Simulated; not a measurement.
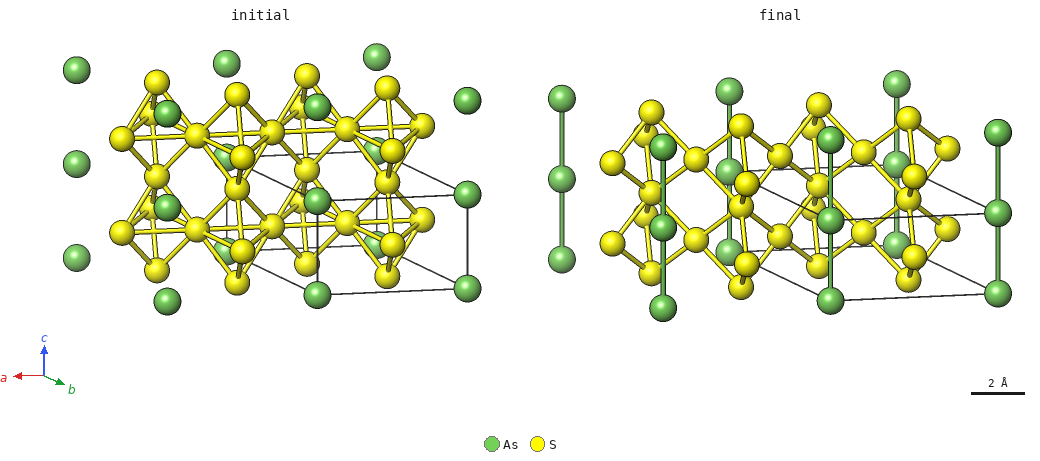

The structure of crystalline AsS5 (a generated structure, set up in P6/mmm) (coarse preliminary run) before (left) and after (right) a relaxation, at one scale.

A ball-and-stick model of the cell of the calculation, repeated 2 × 1 × 2 with one cell outlined, seen from a free direction.

Computed with DFT PBE, scalar-relativistic, plane waves, PAW. (plane-wave cutoff 420 eV; k-point mesh 6 × 6 × 4; occupations gaussian; smearing width 0.1 eV; no spin polarisation; cell and atoms relaxed; force threshold 0.04 eV/Å; at most 70 steps)

Describe what moved and what it gained.

After 6 accepted moves (7 points after the start) the energy has fallen by 0.923 eV per cell of the calculation. All forces vanish by symmetry, so only the cell relaxes. Pressure: 0.49 GPa at the start and −0.01 GPa at the end. At 1 point the geometry stayed and the basis and grid were re-selected for the new cell (energy shift of 7.2 meV per cell of the calculation at most each time). The atoms keep their places relative to the cell (all moves are under 0.005 Å). Cell: a = b 5.743 → 6.409 Å (+11.6 %), c 3.825 → 3.276 Å (−14.3 %). Volume +6.7 %. Near-neighbour distances that change, for instance: As–As 3.825 → 3.276 Å, S–S 2.871 → 3.204 Å, S–S 2.531 → 2.471 Å. Bond angles that change, for instance: S–S–S 81.8° → 97.0°, S–S–S 98.2° → 83.0°, S–S–S 69.1° → 80.8°. The space group stays P6/mmm (No. 191). The run took 35 s on 1 thread of Intel(R) Xeon(R) Processor @ 2.70GHz (shared host), peak memory 0.41 GiB.

Limits of the set-up: the k-point mesh may be coarse for a cell with partly filled bands.
